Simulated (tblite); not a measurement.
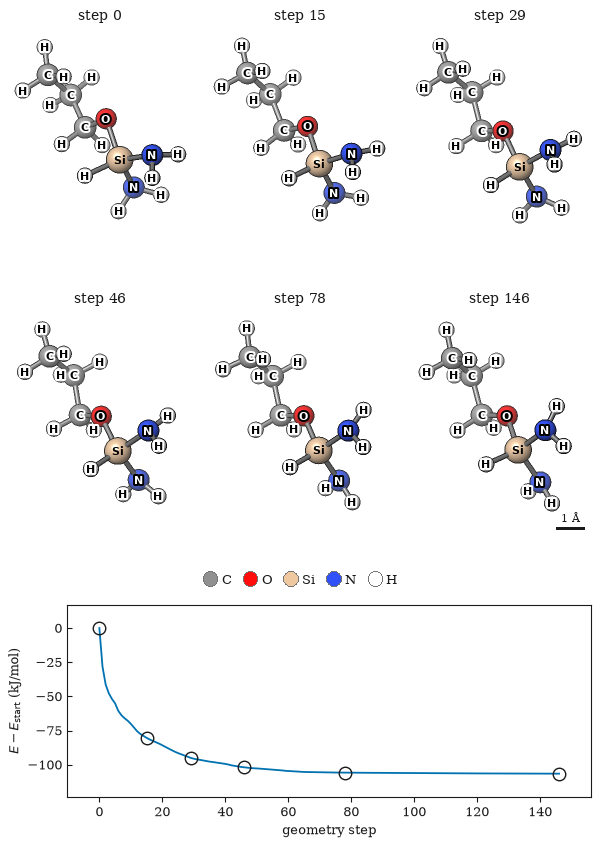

Frames of a relaxation of C$_{3}$H$_{12}$N$_{2}$OSi, marked on the history of the run. The picture is a ball-and-stick view, seen from a free direction.

Computed with tblite 0.8.0, GFN2-xTB geometry optimisation, gas phase. 

Question: What happens along the run?

Answer: After 146 geometry steps the energy has fallen by 106.6 kJ/mol. The atom that moves furthest after the best rigid fit is an H atom (1.39 Å). By element the largest moves are H 1.39 Å, O 0.65 Å, N 0.60 Å, C 0.37 Å, Si 0.28 Å. Some distances before and after: O–Si 1.715 → 1.619 Å, H–N 1.059 → 1.006 Å, N–Si 1.782 → 1.735 Å, N–Si 1.763 → 1.718 Å. Bond angles that change, for instance: C–O–Si 105.1° → 128.0°, O–Si–N 112.6° → 102.6°, Si–N–H 107.5° → 117.1°. Among other motions, groups turn about N–Si by about 70°, N–Si by about 55°. From step 0 to 15: O and H atoms move most (0.32 Å), energy −80.3 kJ/mol. From step 15 to 29: H atoms move most (0.41 Å), energy −14.7 kJ/mol. From step 29 to 46: an H atom moves most (0.40 Å), energy −6.94 kJ/mol. From step 46 to 78: an H atom moves most (0.32 Å), energy −3.89 kJ/mol. From step 78 to 146: an H atom moves most (0.30 Å), energy −0.75 kJ/mol.

| step | E − E(0), kJ/mol |
| --- | --- |
| 0 | 0.00 |
| 1 | -28.23 |
| 2 | -41.27 |
| 3 | -47.73 |
| 4 | -51.87 |
| 5 | -55.14 |
| 6 | -60.52 |
| 7 | -63.79 |
| 8 | -65.98 |
| 9 | -67.83 |
| 10 | -70.11 |
| 17 | -82.58 |
| 24 | -90.54 |
| 31 | -96.06 |
| 39 | -99.06 |
| 46 | -101.94 |
| 53 | -103.26 |
| 60 | -104.61 |
| 67 | -105.41 |
| 74 | -105.71 |
| 82 | -105.90 |
| 89 | -105.97 |
| 96 | -106.07 |
| 103 | -106.17 |
| 110 | -106.29 |
| 117 | -106.37 |
| 125 | -106.41 |
| 132 | -106.45 |
| 139 | -106.54 |
| 146 | -106.57 |

Run time: the GFN2-xTB geometry optimisation behind this (19 atoms in its input) took 0.99 s of wall time on one thread of Arm Neoverse V1, with a peak memory of 0.18 GiB. The host was shared with other jobs, which can slow a run.
